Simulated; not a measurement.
# C₂H₂AlN (SMILES [CH2]1[C]2=[N][Al]12): what the fields show

Input file:

```
crystal:
  periodic: [false, false, false]
  atoms:
    - {symbol: C, position_ang: [-0.982479, -1.814282, 0.495624]}
    - {symbol: C, position_ang: [0.208002, -1.636824, 1.189716]}
    - {symbol: Al, position_ang: [-1.265304, 0.077897, 1.497677]}
    - {symbol: N, position_ang: [-2.075828, -1.454540, 0.173513]}
    - {symbol: H, position_ang: [0.382739, -2.291628, 2.050970]}
    - {symbol: H, position_ang: [1.100812, -1.413192, 0.594785]}
basis:
  gaussian:
    orbitals: def2-TZVPD
hamiltonian:
  xc: {name: PBE0}
output: {forces: true, orbitals: {seedname: orbitals}}
```

Launched as:

```sh
dft run input.yaml --threads 2 --pin off --max-ram 4350MiB --events-out events.jsonl --progress --plain --runs-dir runs
```

Geometry: PBE0-D3(BJ)/def2-SVP.

Method: isolated molecule in a Gaussian basis; Kohn-Sham density functional theory, functional PBE0.

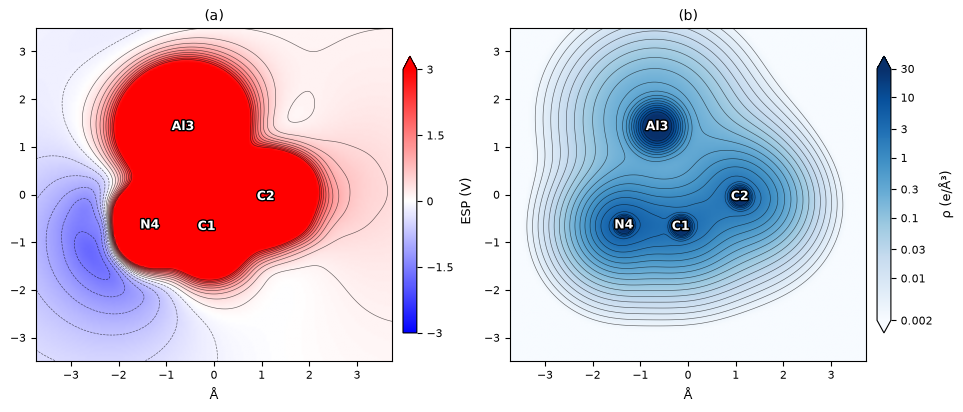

Figure 1. (a) molecular electrostatic potential; (b) electron density on the plane of atoms C2, C1 and N4.

Question: What do the fields say about this system?

Answer:
- Atoms in the plane: C, Al and N.
- C–N (1.20 Å): the density is about 3.4 e/Å³ at the midpoint.
- C–C (1.39 Å): the density is about 2 e/Å³ at the midpoint.
- C–Al (2.16 Å): ρ is about 0.36 e/Å³ halfway.
- Al–N (2.18 Å): the density is about 0.4 e/Å³ at the midpoint.
- C–Al (2.28 Å): ρ at the midpoint is about 0.41 e/Å³.
- In this plane, outside the dense part of the molecule, the potential is most negative (−1.8 V) near N4.

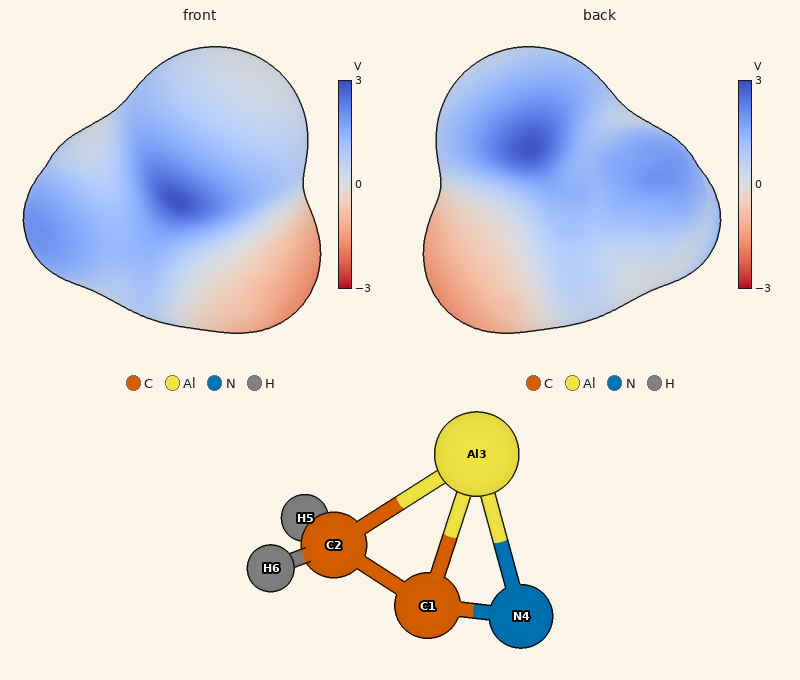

Figure 2. The molecular electrostatic potential painted on the density surface at 0.004 e/bohr³, seen from the front and from behind; the colour scale runs from red (negative) to blue (positive). The bare structure is drawn below in the same view.

Question: Which sites attract a positive test charge, and which a negative one?

Answer: A positive charge is drawn to the negative regions and a negative charge to the positive ones. The most negative region (about −1.7 V) lies over N4, the most positive (about +2.8 V) over Al3. N4 is a likely acceptor of a hydrogen bond.

Question: What dipole moment does the calculation give?

Answer: Its dipole moment is 2.39 D.

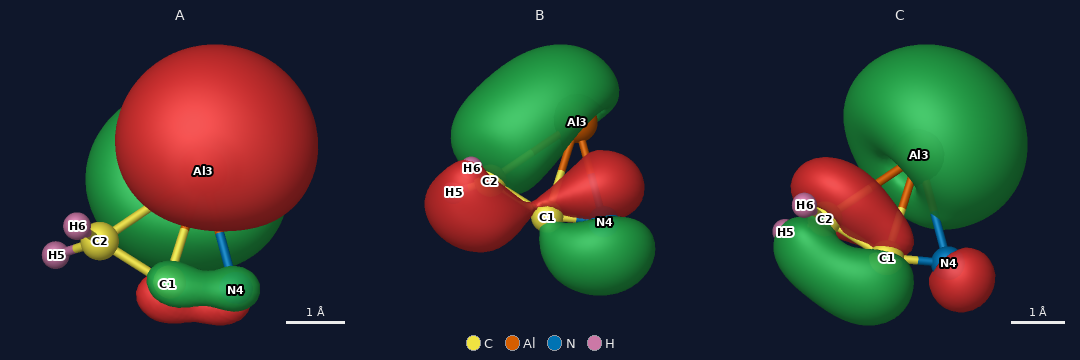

Figure 3. Three frontier orbitals at ±0.08 Å⁻³ᐟ² (green and red are the two phases), in no order.

Question: Which picture is the HOMO−1, the HOMO and the LUMO?

Answer: B is the HOMO−1 (−7.83 eV). By Hirshfeld shares it lies mainly on C2 (about 30 %), N4 (about 30 %), Al3 (about 30 %) and C1 (about 10 %). C is the HOMO (−6.57 eV). Its weight (Hirshfeld) is mainly on Al3 (about 70 %), C2 (about 10 %) and C1 (about 10 %). A is the LUMO (−1.49 eV). Its weight (Hirshfeld) is mainly on Al3 (about 85 %).

Question: What is the HOMO–LUMO gap?

Answer: 5.08 eV between the orbital energies.

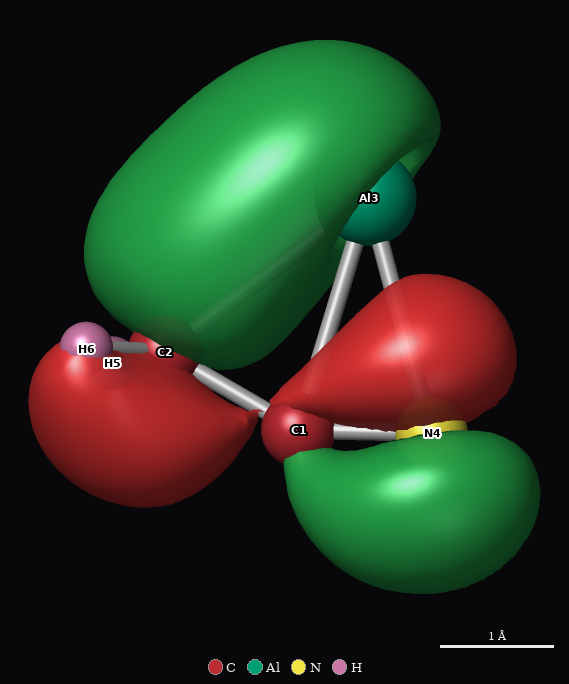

Figure 4. The HOMO−1 at ±0.1 Å⁻³ᐟ² (green and red are the two phases), seen across its widest extent.

Question: Describe this orbital and give its energy.

Answer: Its weight (Hirshfeld) is mainly on C2 (about 30 %), N4 (about 30 %), Al3 (about 30 %) and C1 (about 10 %). Its energy is −7.83 eV.

The run behind this (6 atoms in its input) took 3.3 s of wall time on 2 threads of Arm Neoverse V1. The host was shared with other jobs. The program was a development build.
